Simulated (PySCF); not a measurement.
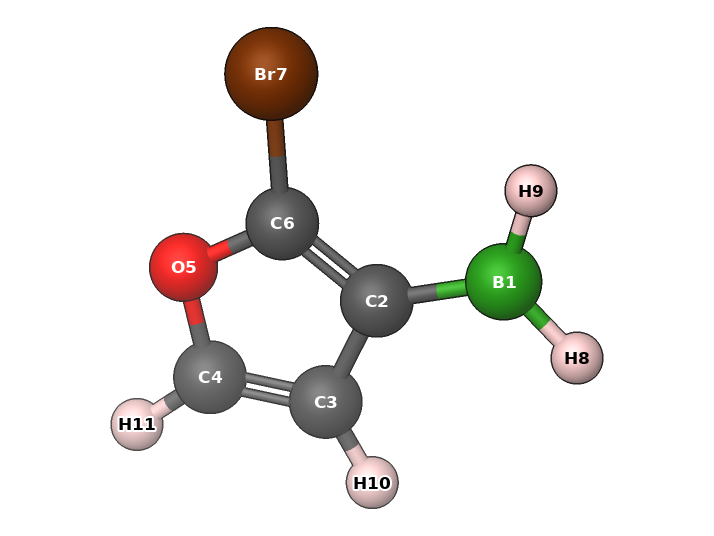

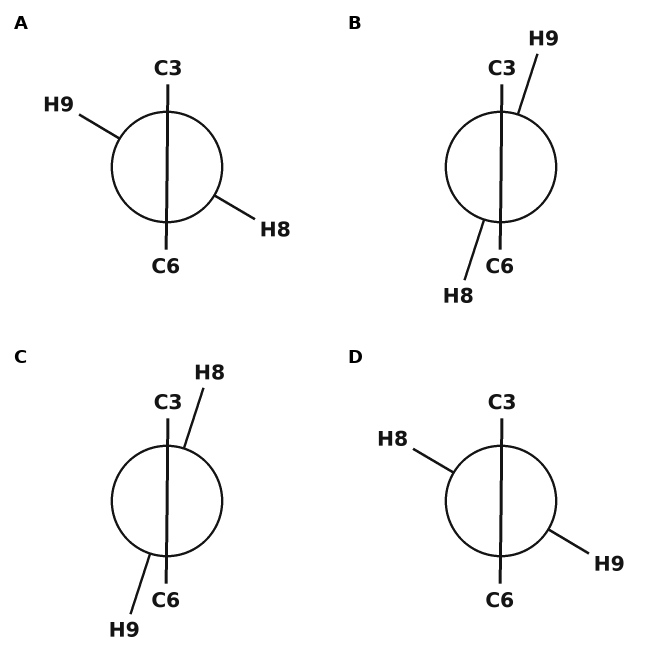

Atoms fade into the background with distance from the viewer. Bonds that would overlap in a projection are set slightly apart. The computed structure is the end point of a PBE0-D3(BJ)/def2-SVP optimisation. No frequency run is at hand to confirm it as a minimum.

Which Newman projection shows the view along C2–B1, with C2 in front?

C. The torsion angle C3–C2–B1–H8 is 0°, synperiplanar (eclipsed).

The PBE0-D3(BJ)/def2-SVP geometry optimisation behind this (11 atoms in its input) took 79 s of wall time on one thread of Arm Neoverse V1, with a peak memory of 0.52 GiB. The host was shared, so the time is rough.
